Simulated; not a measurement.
# States layer by layer in Te/Ni(100)

The density of states of Te/Ni(100), projected onto the atoms of each layer (RPBE, 6 × 6 k-points in the plane). Symbols along the top name the layers, the dashed line is the Fermi level. The brightest or darkest 1 % of values share one colour.

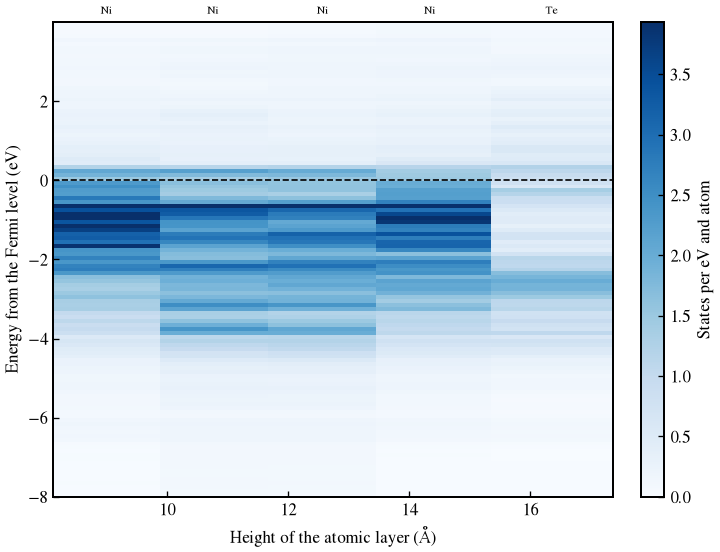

The filled Te states in this window gather around −2.6 eV: 47 % of them lie within 0.75 eV of it. Within 1 eV of the Fermi level the Ni layer at 9.0 Å has the most states, 1.99 per eV and atom, and the Te layer at 16.4 Å (one atom a cell, where full layers have four) the fewest, 0.76. There is one Te atom to 24.8 Å² of surface. Te sits on the upper face alone, at bridge sites; whether it would rather sit elsewhere isn't told here. The lower face is bare. Spin–orbit coupling is left out.

Values given without a source come from calculations.

Measured cost: 25 min on 4 threads of Arm Neoverse V1, shared host (relaxation of atoms and DOS, RPBE, spin-polarised, Ni16Te, 17 atoms, k-mesh 6×6×1, cutoff 420 eV).
